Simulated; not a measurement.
## Collinear magnetic orders of 1 ML Cr on Pd(111), fcc site, 2 substrate layers

Aim: find out whether 1 ML Cr on Pd(111), fcc site, 2 substrate layers carries moments, and which collinear order costs least.

Program: an electronic-structure code. Level of theory: PBEsol; plane-wave spin-polarised DFT, collinear, PAW, relaxation of atoms; PAW set soft_1. Results are calculated unless marked as measured.

In doubt: warnings of the run leave room for a lower electronic state (step 2), so energies may not be the lowest and differences between runs may mislead.

## (1) The structure

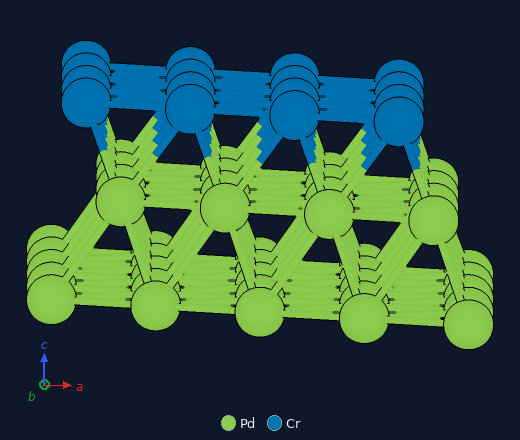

Start, viewed nearly edge on; palladium green, chromium blue. 4×4×1 cells are drawn. Some periodic images of atoms are drawn too.

The cell holds 3 atoms: 2 Pd and 1 Cr. Cell: a = 2.753 Å, b = 2.753 Å, c = 18.376 Å, α = 90.0°, β = 90.0°, γ = 120.0°. pseudomorphic film on the measured substrate lattice, hard-sphere layer spacings, unrelaxed, 14 A of vacuum. Vacuum lies along c.

Structure file:

```cif
data_structure
_symmetry_space_group_name_H-M 'P 1'
_symmetry_Int_Tables_number 1
_cell_length_a 2.7528
_cell_length_b 2.7528
_cell_length_c 18.3761
_cell_angle_alpha 90.000
_cell_angle_beta 90.000
_cell_angle_gamma 120.000
_cell_volume 120.59
loop_
_atom_site_label
_atom_site_type_symbol
_atom_site_fract_x
_atom_site_fract_y
_atom_site_fract_z
_atom_site_occupancy
Pd1 Pd 0.00000 0.00000 0.38093 1
Pd2 Pd 0.66667 0.33333 0.50324 1
Cr3 Cr 0.33333 0.66667 0.61907 1
```

## (2) Coarse relaxation

The atoms that the input leaves free are moved downhill until their forces fall under the threshold; the cell stays fixed.

Contents of input.yaml:

```yaml
crystal:
  lattice:
    - [2.752767, 0.0, 0.0]
    - [-1.376383, 2.383966, 0.0]
    - [0.0, 0.0, 18.376113]
  atoms:
    - { symbol: Pd, position: [0.0, 0.0, 0.380929] }
    - { symbol: Pd, position: [0.666667, 0.333333, 0.503242] }
    - { symbol: Cr, position: [0.333333, 0.666667, 0.619071], spin: 2.5 }
magnetization:
  spin_polarized: true
kpoints:
  mp_grid: { grid: [12, 12, 1] }
hamiltonian:
  xc: pbesol
  pseudopotentials: { kind: paw, paw: { folder: soft_1 }, xc_functional: pbe }
scf:
  occupations: { method: fermi_dirac, width: 0.15 }
  lower_state_search: "off"
relax:
  adjacent_minimum: "off"
  f_tol: 0.05
  max_steps: 40
```

Run with:

```bash
> dft run input.yaml --threads 4 --pin off --max-ram 8192MiB --backend cpu --events-out ev --progress --plain --runs-dir out
```

Numbers of over 12 decimals in the logs are rounded to 6 here.

The program printed:

```text
Warning: the atoms were moved onto the symmetric positions of the space group found under crystal.symmetry.tolerance 1.0e-5 (fractional; no operation is sought that the atoms, as they stand in a round, miss by more than twice it, and no atom is moved by as much as it), and the run uses the moved positions. Before a round's move an operation carried an atom to 2.75e-6 Å from where it should land, the largest such dist [...]
band count auto-derived: 33 (N_el = 50.0; filled up to band 25; 32 by the electrons, moments and atoms)
Engine: dft, aarch64-unknown-linux-gnu
Pseudopotentials: kind: paw
Pseudopotential: Pd, paw, valence charge 18, recommended cutoff 420 eV (normal), soft_1/Pd.paw
Pseudopotential: Cr, paw, valence charge 14, recommended cutoff 420 eV (normal), soft_1/Cr.paw
Functional definition: PBEsol
  exchange = pbesol_x
  correlation = pbesol_c
Crystal: 3 atoms, lattice volume = 120.593 Å³
Basis set: ecut = 420 eV, 2359 PW (Γ), exchange–correlation on 40×40×250 points (8 copies of the dense FFT grid, shifted against one another)
Bands: 33, of which v1, the nominal top of the filled ones, is band 25 counted from 1 (24 counted from 0)
Symmetry: 6 space group operations
Space group: P3m1 (ITA 156), of the structure as read, at distance tolerance 4.9e-5 Å
Magnetic group: BNS 156.49 (UNI 1279), of the structure as read, at distance tolerance 4.9e-5 Å
k-points: 19 of 144 (time reversal used)
Non-local potential: Pd, projectors of the file, l = 0: 2, l = 1: 2, l = 2: 2, l = 3: 1
Non-local potential: Cr, projectors of the file, l = 0: 3, l = 1: 2, l = 2: 3, l = 3: 1
PAW form: soft (Blöchl's): semilocal exchange-correlation on the pseudo side does not see the compensation charge
PAW frozen core: Pd, regenerated for the run's functional, and the local potential with it (the file was generated under x = pbe(κ = 0.804, μ = 0.219515), c = pbe(β = 0.066725))
PAW frozen core: Cr, regenerated for the run's functional, and the local potential with it (the file was generated under x = pbe(κ = 0.804, μ = 0.219515), c = pbe(β = 0.066725))
PAW one-centre angular grid: Pd, 590 points (default); XC on 64 Gauss nodes
PAW one-centre angular grid: Cr, 590 points (default); XC on 64 Gauss nodes
Initial density: superposition of atomic densities (neutral atoms: chi_scale 0, normalization atom)
Starting moments: Σ|m| = 2.5 μB on 1 of 3 sites
Initial wavefunctions: pseudopotential atomic-orbital guess
Functional: x = pbesol(κ = 0.804, μ = 0.123457), c = pbesol(β = 0.046)
SCF iter   1: F=—  HF=-17166.028801 eV  |F-HF|=—  |Δ(HF+E_count)|=         —  Δρ=8.94e-2 (↑8.11e-2 ↓8.94e-2)  dr2=1.70e2  dr2_m=4.97e-1  M=1.805 μB ∫|m|=2.110 μB  β_m=0.30  ethr=3.10e-3  ⟨swp⟩=7.4  Hψ=5444  notcnv=0
preconditioner: auto → LDOS  [metal: Δε(μ)=0.021 eV  Ē_g=5.791 eV  σ=0.150 eV  W_gap=0.03  n_scr=12 (ndim 8)  ℏωp=17.2 eV  f_vac=0.573  D(μ)=5.49/eV (n_scr^D=58)]
spin=Collinear: LDOS preconditioning applied to the charge; magnetization (m = ρ↑ − ρ↓) channel mixes plain (no charge-response kernel on spin).
SCF iter   2: F=—  HF=-17161.375552 eV  |F-HF|=—  |Δ(HF+E_count)|=    4.65e0  Δρ=5.26e-2 (↑4.70e-2 ↓5.26e-2)  dr2=6.37e1  dr2_m=1.01e-1  M=1.859 μB ∫|m|=2.284 μB  β_m=0.30  ethr=3.10e-3  ⟨swp⟩=2.7  Hψ=2873  notcnv=0  defer=6
SCF iter   3: F=—  HF=-17160.307582 eV  |F-HF|=—  |Δ(HF+E_count)|=    1.07e0  Δρ=1.35e-2 (↑1.32e-2 ↓1.35e-2)  dr2=6.04e-1  dr2_m=2.79e-2  M=2.284 μB ∫|m|=2.549 μB  β_m=1.00  ethr=3.10e-3  ⟨swp⟩=2.4  Hψ=2283  notcnv=0  defer=6
SCF iter   4: F=—  HF=-17160.285454 eV  |F-HF|=—  |Δ(HF+E_count)|=   2.21e-2  Δρ=5.72e-3 (↑5.72e-3 ↓5.19e-3)  dr2=2.20e-1  dr2_m=2.79e-3  M=2.368 μB ∫|m|=2.664 μB  β_m=1.00  ethr=1.21e-3  ⟨swp⟩=2.1  Hψ=2213  notcnv=0  defer=8
[...]
SCF iter   9: F=—  HF=-17160.293239 eV  |F-HF|=—  |Δ(HF+E_count)|=   1.20e-3  Δρ=1.24e-3 (↑1.24e-3 ↓8.00e-4)  dr2=4.90e-4  dr2_m=1.11e-3  M=2.686 μB ∫|m|=2.951 μB  β_m=0.41  ethr=2.73e-6  ⟨swp⟩=2.0  Hψ=1767  notcnv=0  defer=8
SCF iter  10: F=—  HF=-17160.294133 eV  |F-HF|=—  |Δ(HF+E_count)|=   8.94e-4  Δρ=3.86e-4 (↑2.56e-4 ↓3.86e-4)  dr2=2.03e-4  dr2_m=9.67e-5  M=2.786 μB ∫|m|=3.050 μB  β_m=0.65  ethr=9.80e-7  ⟨swp⟩=2.7  Hψ=2323  notcnv=0  defer=8
SCF iter  11: F=—  HF=-17160.294245 eV  |F-HF|=—  |Δ(HF+E_count)|=   1.12e-4  Δρ=1.98e-4 (↑1.78e-4 ↓1.98e-4)  dr2=6.97e-5  dr2_m=3.16e-5  M=2.815 μB ∫|m|=3.077 μB  β_m=0.79  ethr=4.05e-7  ⟨swp⟩=2.1  Hψ=1896  notcnv=0  defer=8
SCF iter  12: F=—  HF=-17160.294305 eV  |F-HF|=—  |Δ(HF+E_count)|=   5.95e-5  Δρ=1.94e-4 (↑1.94e-4 ↓1.28e-4)  dr2=2.90e-5  dr2_m=2.53e-5  M=2.808 μB ∫|m|=3.069 μB  β_m=0.78  ethr=1.25e-7  ⟨swp⟩=4.9  Hψ=4205  notcnv=0
SCF iter  13: F=-17160.294308 eV  HF=-17160.294323 eV  |F-HF|=1.47e-5  |Δ(HF+E_count)|=   1.81e-5  Δρ=5.85e-5 (↑4.65e-5 ↓5.85e-5)  dr2=1.76e-5  dr2_m=7.44e-7  M=2.818 μB ∫|m|=3.079 μB  ethr=5.79e-8  ⟨swp⟩=4.0  Hψ=3844  notcnv=0
SCF 1 converged in 13 iterations: F = -17160.294308 eV  dr2 = 1.76e-5
[...]
relax step   1: F+E_penalty+E_count = -17160.29430791 eV  Δ(F+E_penalty+E_count) = +0.000e0 eV  max|allowed force component| = 6.460e-1 eV/Å  Δτ_max = 0.0000 Å  (13 SCF iters, dr2 threshold 6.25e-5 eV, accepted)
[...]
relax step   2: F+E_penalty+E_count = -17160.32865797 eV  Δ(F+E_penalty+E_count) = -3.435e-2 eV  max|allowed force component| = 1.767e-1 eV/Å  Δτ_max = 0.0506 Å  (10 SCF iters, dr2 threshold 2.61e-5 eV, accepted)
[...]
relax step   4: F+E_penalty+E_count = -17160.36115711 eV  Δ(F+E_penalty+E_count) = +1.292e-2 eV  max|allowed force component| = 7.575e-1 eV/Å  Δτ_max = 0.0659 Å  (13 SCF iters, dr2 threshold 1.19e-5 eV, rejected (line search))
[...]
relax step   5: F+E_penalty+E_count = -17160.38359023 eV  Δ(F+E_penalty+E_count) = -9.509e-3 eV  max|allowed force component| = 1.976e-2 eV/Å  Δτ_max = 0.0319 Å  (17 SCF iters, accepted)
NSCF: frozen V_eff on 19 k-points
[...]
SCF converged after 17 iterations
Magnetization: 0.0000 μB (25.0000 up, 25.0000 down)
Absolute magnetization: 0.0000 μB (∫|ρ↑−ρ↓|, with the PAW one-centre terms)
Spin contamination: 0.0000 ħ² per cell (⟨S²⟩ above its minimum at these occupations)
Per-site moments (μB) at R_I (Å): [(-8.053502527238022e-7, 1.135516), (6.042290300614639e-8, 1.036011), (2.346948996529738e-5, 1.036011)]
Free energy (F): -17160.383590 eV
Harris-Foulkes:  -17160.383590 eV  (|F-HF|=4.37e-11)
Internal energy: -17160.099666 eV  (E = F + TS)
E sigma→0 (E₀):  -17160.241628 eV
Entropy (-TS):   -0.283925 eV (-94.642 meV/atom)
Fermi energy:    3.390278 eV
--- Per-component energies (eV) ---
  E_band       = -1234.654890
  E_kinetic    = 1195.339399
  E_local      = -52959.078273  (includes V_loc(G=0)·N_el)
  E_nonlocal   = 790.051508
  E_hartree    = 25677.526111
  E_xc         = -387.482236
  E_vxc        = -492.563071  (∫ρ·V_xc dr)
  E_paw        = -8681.404739  (= ΣΔE_a)
  E_vpaw       = -1123.457384  (= ΣTr[D̂ρ^β])
  E_aug_tail   = 0.001324  (compensation charges beyond the density's cutoff)
  E_ewald      = 17204.182188
  E_core_change = 0.765050  (= ΣΔE_core)
  E_smearing   = -0.283925  (= −TS)
  E_closure    = 0.000000  (closes the sum)
  Σ components = -17160.383590   (vs F -17160.383590, Δ=0.00e0)
--- Forces (eV/Å), atoms counted from 1 ---
  atom   1  Pd    -0.00000000    -0.00000000    -0.01975958
  atom   2  Pd     0.00000000     0.00000000     0.00294660
  atom   3  Cr     0.00000000    -0.00000000     0.01681214
  max |Σ_I F_I| component: 8.43e-7 eV/Å
--- Band table (eV; the first three rows and the last of 38) ---
  k-point 0 ↑: bands = [... 21 lower, 1.3898, 2.4178, 2.8350, 2.8350, 3.1468, 3.4324, 3.4324, 4.5065, ... 4 higher]
  k-point 1 ↑: bands = [... 21 lower, 1.4537, 2.3411, 2.6040, 2.8171, 3.2144, 3.3497, 3.5206, 4.3438, ... 4 higher]
  k-point 2 ↑: bands = [... 21 lower, 1.7391, 2.0311, 2.5308, 2.7723, 3.0137, 3.3611, 3.7776, 4.4936, ... 4 higher]
  k-point 18 ↓: bands = [... 21 lower, 2.5108, 2.7253, 2.8042, 3.5772, 3.7129, 4.2540, 9.2541, 9.4610, ... 4 higher]
--- Relaxed structure (5 steps of the walk, 4 accepted, 0 SCFs on fresh bases) ---
  F+E_penalty+E_count = -17160.38359023 eV   max|allowed force component| = 1.976e-2 eV/Å
  atoms:
    - { symbol: Pd, position: [0, 0, 0.383266] }
    - { symbol: Pd, position: [0.666667, 0.333333, 0.507073] }
    - { symbol: Cr, position: [0.333333, 0.666667, 0.612902] }
```

It took 48 s on 4 threads of Arm Neoverse V2, shared host; peak memory 0.65 GiB; 3.1 min of CPU time.

Step by step:

| step | energy less that of the first step (eV) | largest force component (eV/Å) |
| --- | --- | --- |
| 1 | 0.0000 | 0.6460 |
| 2 | -0.0343 | 0.1767 |
| 3 | -0.0798 | 0.3984 |
| 4 | -0.0668 | 0.7575 |
| 5 | -0.0893 | 0.0198 |

Relaxation step 4 was tried and not accepted.

The run keeps the 6 symmetry operations that it works with, so distortions that break them were not tested.

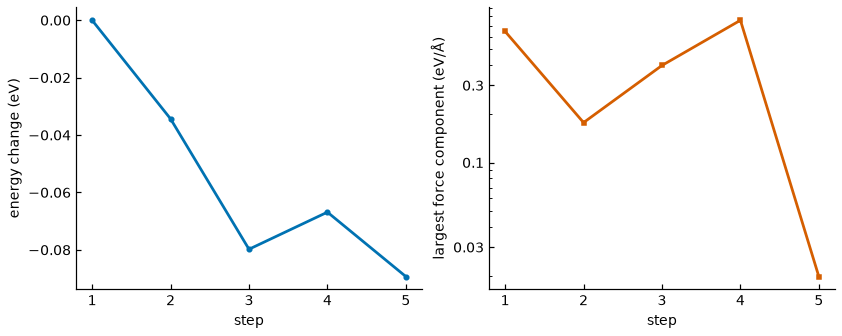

Energy and largest force along the relaxation.

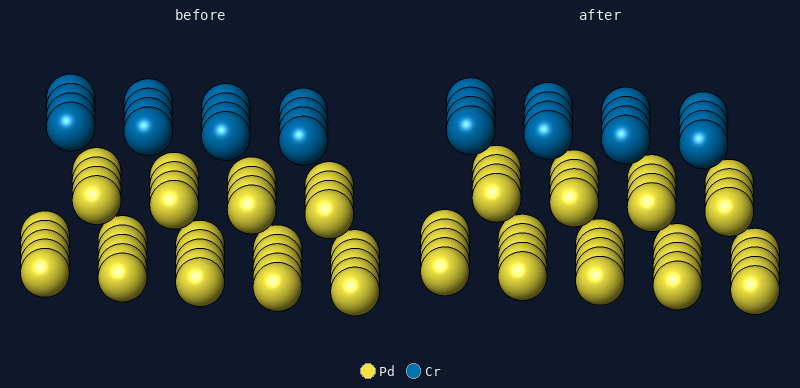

The structure before and after the relaxation, drawn at the same scale.

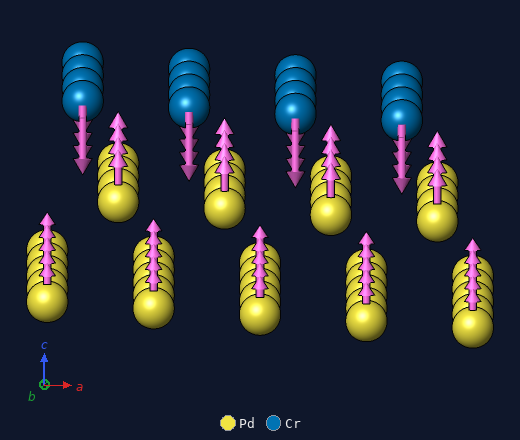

Displacements in the relaxation, exaggerated; the longest in the cell stands for 0.11 Å. 4×4×1 cells are drawn. Some periodic images of atoms are drawn too.

The atoms that moved most (Å):

| atom | dx | dy | dz | length |
| --- | --- | --- | --- | --- |
| Cr3 | 0.000 | 0.000 | -0.113 | 0.113 |
| Pd2 | 0.000 | 0.000 | 0.070 | 0.070 |
| Pd1 | 0.000 | 0.000 | 0.043 | 0.043 |

Final coordinates:

```xyz
3
Lattice="2.7528 0.0000 0.0000 -1.3764 2.3840 0.0000 0.0000 0.0000 18.3761" Properties=species:S:1:pos:R:3
Pd    0.0000    0.0000    7.0429
Pd    1.3764    0.7947    9.3180
Cr    0.0000    1.5893   11.2628
```

The relaxation ends 30 meV an atom lower, with a largest force component of 0.020 eV/Å.

## (3) Relaxation

The relaxation goes on from the geometry reached so far.

input.yaml, the sections that differ from step 2:

```yaml
crystal:
  lattice:
    - [2.75276691, -2.9e-07, 0.0]
    - [-1.37638321, 2.38396622, 0.0]
    - [0.0, 0.0, 18.376113]
  atoms:
    - { symbol: Pd, position: [0.0, 0.0, 0.3832665] }
    - { symbol: Pd, position: [0.66666667, 0.33333333, 0.50707342] }
    - { symbol: Cr, position: [0.33333333, 0.66666667, 0.61290208], spin: 2.5 }
kpoints:
  mp_grid: { grid: [18, 18, 1] }
relax:
  adjacent_minimum: "off"
  f_tol: 0.01
  max_steps: 60
# magnetization, hamiltonian, scf: as in step 2
```

The program printed:

```text
[...]
Crystal: 3 atoms, lattice volume = 120.593 Å³
Basis set: ecut = 420 eV, 2359 PW (Γ), exchange–correlation on 40×40×250 points (8 copies of the dense FFT grid, shifted against one another)
Bands: 33, of which v1, the nominal top of the filled ones, is band 25 counted from 1 (24 counted from 0)
Symmetry: 6 space group operations
[...]
k-points: 37 of 324 (time reversal used)
[...]
Starting moments: Σ|m| = 2.5 μB on 1 of 3 sites
[...]
SCF iter   1: F=—  HF=-17165.900695 eV  |F-HF|=—  |Δ(HF+E_count)|=         —  Δρ=8.85e-2 (↑7.92e-2 ↓8.85e-2)  dr2=1.52e2  dr2_m=6.51e-1  M=1.685 μB ∫|m|=2.006 μB  β_m=0.30  ethr=3.10e-3  ⟨swp⟩=7.9  Hψ=10985  notcnv=0
[...]
SCF iter  30: F=—  HF=-17160.344953 eV  |F-HF|=—  |Δ(HF+E_count)|=   2.16e-3  Δρ=4.67e-3 (↑4.67e-3 ↓2.63e-3)  dr2=2.38e-2  dr2_m=1.29e-2  M=1.336 μB ∫|m|=1.579 μB  β_m=0.30  ethr=2.88e-8  ⟨swp⟩=3.0  Hψ=4655  notcnv=0  defer=14
[...]
spin-set hold was let go at iteration 30 (at or past its limit, not by a criterion on the site moments or on the charge that they waited for): the magnetisation degrees of freedom join the quasi-Newton model from the next iteration; the mixer history was flushed
SCF iter  31: F=—  HF=-17160.343962 eV  |F-HF|=—  |Δ(HF+E_count)|=   9.91e-4  Δρ=3.32e-3 (↑3.32e-3 ↓2.73e-3)  dr2=1.04e-2  dr2_m=9.48e-3  M=1.316 μB ∫|m|=1.555 μB  β_m=0.65  ethr=2.88e-8  ⟨swp⟩=4.2  Hψ=6520  notcnv=0  defer=14
[...]
SCF iter  48: F=-17160.384821 eV  HF=-17160.384821 eV  |F-HF|=5.86e-9  |Δ(HF+E_count)|=   2.24e-9  Δρ=1.58e-6 (↑9.62e-7 ↓1.58e-6)  dr2=7.16e-9  dr2_m=7.08e-10  M=-0.000 μB ∫|m|=0.000 μB  ethr=1.38e-10  ⟨swp⟩=1.0  Hψ=5978  notcnv=0
[...]
SCF 1 converged in 48 iterations: F = -17160.384821 eV  dr2 = 7.16e-9
[...]
relax step   1: F+E_penalty+E_count = -17160.38482141 eV  Δ(F+E_penalty+E_count) = +0.000e0 eV  max|allowed force component| = 2.655e-2 eV/Å  Δτ_max = 0.0000 Å  (48 SCF iters, dr2 threshold 2.50e-6 eV, accepted)
[...]
relax step   2: F+E_penalty+E_count = -17160.38485511 eV  Δ(F+E_penalty+E_count) = -3.370e-5 eV  max|allowed force component| = 2.079e-2 eV/Å  Δτ_max = 0.0061 Å  (13 SCF iters, accepted)
[...]
relax step   3: F+E_penalty+E_count = -17160.38489458 eV  Δ(F+E_penalty+E_count) = -3.947e-5 eV  max|allowed force component| = 1.573e-3 eV/Å  Δτ_max = 0.0025 Å  (11 SCF iters, accepted)
SCF converged after 11 iterations
Magnetization: -0.0001 μB (25.0000 up, 25.0000 down)
Absolute magnetization: 0.0001 μB (∫|ρ↑−ρ↓|, with the PAW one-centre terms)
[...]
Per-site moments (μB) at R_I (Å): [(5.067784412977217e-6, 1.135516), (9.77119942648729e-7, 1.036445), (-6.581111751148214e-5, 1.036445)]
Free energy (F): -17160.384895 eV
[...]
Internal energy: -17160.101873 eV  (E = F + TS)
E sigma→0 (E₀):  -17160.243384 eV
Entropy (-TS):   -0.283021 eV (-94.340 meV/atom)
Fermi energy:    3.387271 eV
[...]
--- Forces (eV/Å), atoms counted from 1 ---
  atom   1  Pd    -0.00000000    -0.00000000     0.00010063
  atom   2  Pd     0.00000000     0.00000000    -0.00157060
  atom   3  Cr     0.00000000    -0.00000000     0.00147634
  max |Σ_I F_I| component: 6.37e-6 eV/Å
--- Relaxed structure (3 steps of the walk, 3 accepted, 0 SCFs on fresh bases) ---
  F+E_penalty+E_count = -17160.38489458 eV   max|allowed force component| = 1.573e-3 eV/Å
  atoms:
    - { symbol: Pd, position: [0, 0, 0.383073] }
    - { symbol: Pd, position: [0.666667, 0.333333, 0.507133] }
    - { symbol: Cr, position: [0.333333, 0.666667, 0.613036] }
```

Run time: 44 s. Hardware: 4 threads; peak memory 0.53 GiB; 2.8 min of CPU time.

No atom moved by 0.005 Å in the relaxation.

(Continued in part 2 of 2.)

[Logs and program files are shortened in this print: banners, set-up blocks, solver, clock and traceback lines can be left out without a mark of their own.]

[Logs are printed without paths, hosts, clocks, repeated set-up lines and the standing remarks that a program may print on its own settings, such as how far it seeks lower states.]

[Hosts, paths, dates, database ids (printed as entryN), source tags and the programs' standing remarks are cut or masked in the printed files.]

[Where a cell is said to come from a database of computed structures, the database is the Materials Project.]
